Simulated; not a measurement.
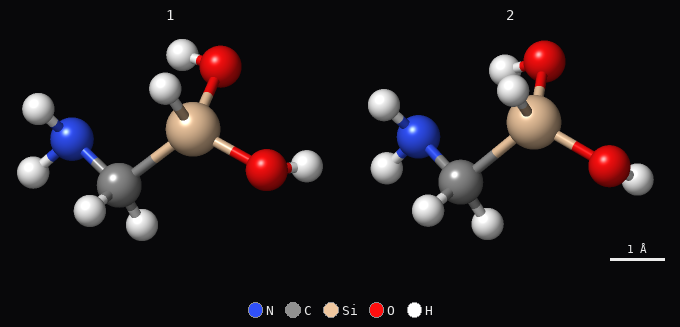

Two geometries of CH7NO2Si, drawn at one scale. One is the start of a relaxation, the other its converged end. A ball-and-stick model, seen at a tilt.

The calculation used RKS r2SCAN/6-31G*. (no spin polarisation; force threshold 0.015 eV/Å; at most 40 steps)

### Which of the two is the end point?

Structure 2 is the relaxed one. The run was meant to prepare an end point of a later path (inversion) calculation, from a guessed geometry; whether the relaxed structure still is that end point isn't judged here. After 10 geometry steps the energy has fallen by 37.6 kJ/mol. Largest force component: 2.4 eV/Å at the start, 0.014 eV/Å at the end. The atom that moves furthest after the best rigid fit is an H atom (0.43 Å). Largest moves by element: H 0.43 Å, O 0.31 Å, Si 0.17 Å, N 0.15 Å, C 0.12 Å. Some distances before and after: C–H 1.053 → 1.100 Å, H–N 1.064 → 1.019 Å, C–N 1.444 → 1.486 Å, H–Si 1.526 → 1.485 Å. Bond angles that change, for instance: C–Si–O 110.6° → 101.8°, O–Si–O 104.7° → 112.7°, O–Si–H 106.9° → 113.5°. Among other motions, groups turn about O–Si by about 30°.

The r2SCAN/6-31G* relaxation behind this (12 atoms in its input) needed 46 s (wall time) on 2 threads of Arm Neoverse V1, with a peak memory of 0.17 GiB. Command: `dft run input.yaml --threads 2 --pin off --max-ram 3072MiB --backend cpu --events-out ev --progress --plain --runs-dir out`. The host was shared with other jobs. The program was a development build.
